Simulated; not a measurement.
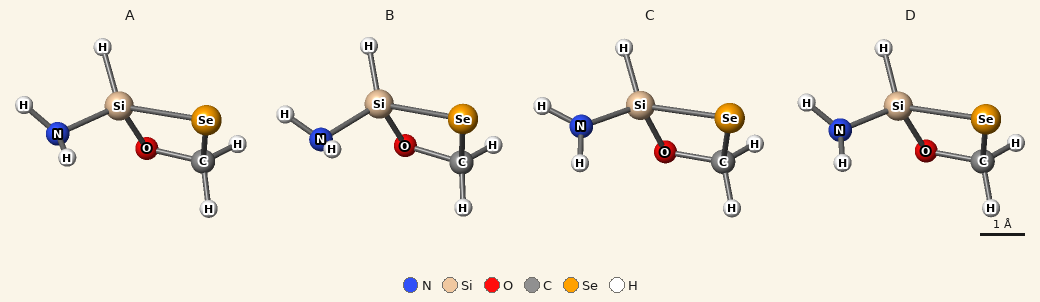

4 geometries from one relaxation of CH5NOSeSi, in shuffled order. Style: ball-and-stick. Shown from a free direction.

The run prepares an end point of a later path (inversion) calculation, from a guessed geometry.

All numbers below come from RKS PBE-D4/def2-SVP. Settings: no spin polarisation; force threshold 0.015 eV/Å; at most 40 steps.

**Order the frames from highest to lowest energy.**

B, A, D, C. They are steps 0, 2, 3, 9, at +0.492 eV, +0.097 eV, +0.046 eV relative to the last. An H atom moves most after the best rigid fit: 0.49 Å. Largest moves by element: H 0.49 Å, N 0.36 Å, O 0.18 Å, Se 0.16 Å, Si 0.08 Å, C 0.05 Å. Near-neighbour distances that change, for instance: H–Si 1.427 → 1.499 Å, Se–Si 2.231 → 2.293 Å, C–H 1.058 → 1.110 Å, N–Si 1.758 → 1.711 Å. Bond angles that change, for instance: Si–N–H 109.2° → 123.6°, N–Si–H 116.2° → 104.7°, Si–N–H 111.2° → 122.4°. Over 7 accepted moves (9 points after the start) the energy falls by 0.492 eV. The largest force component goes from 2.7 to 0.0088 eV/Å. The line search rejected the trial steps at points 5, 8 of the run. The run took 25 s on 2 threads of Arm Neoverse V2, with other jobs on the host, peak memory 0.18 GiB.
